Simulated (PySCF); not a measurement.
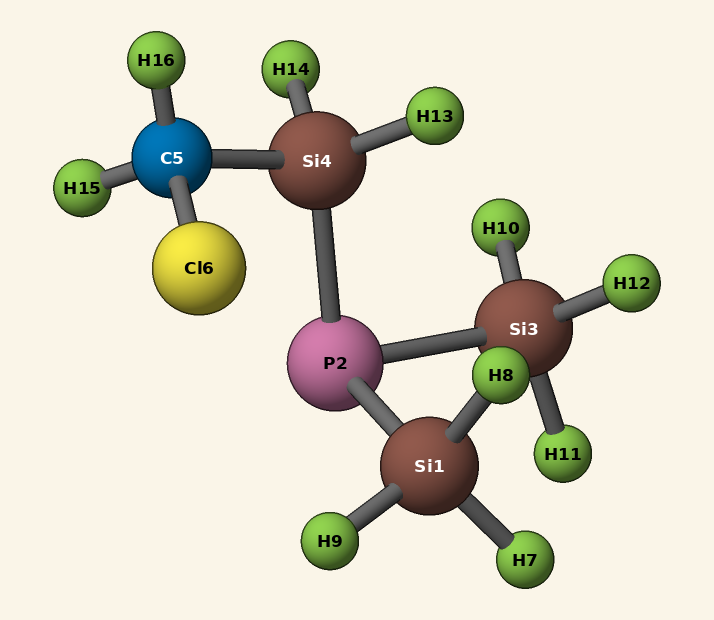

The geometry was computed by an optimisation with PBE0-D3(BJ)/def2-SVP. No frequency run is at hand to confirm it as a minimum. Method: GIAO WP04/pcSseg-1 NMR shielding, non-relativistic, gas phase (PySCF 2.14.0). Principal shieldings σ11 ≤ σ22 ≤ σ33, span Ω = σ33 − σ11, skew κ = 3(σiso − σ22)/Ω.

Give the shielding tensors of the Cl atoms.

```json
{"atom": "Cl6", "σ11": "735.0", "σ22": "777.7", "σ33": "1066.8", "σiso": "859.8", "Ω": "331.7", "κ": "0.74"}
```

Shieldings and span in ppm.

Run time: the WP04/pcSseg-1 NMR shielding run behind this (16 atoms in its input) took 24 s of wall time on one thread (processor not recorded).
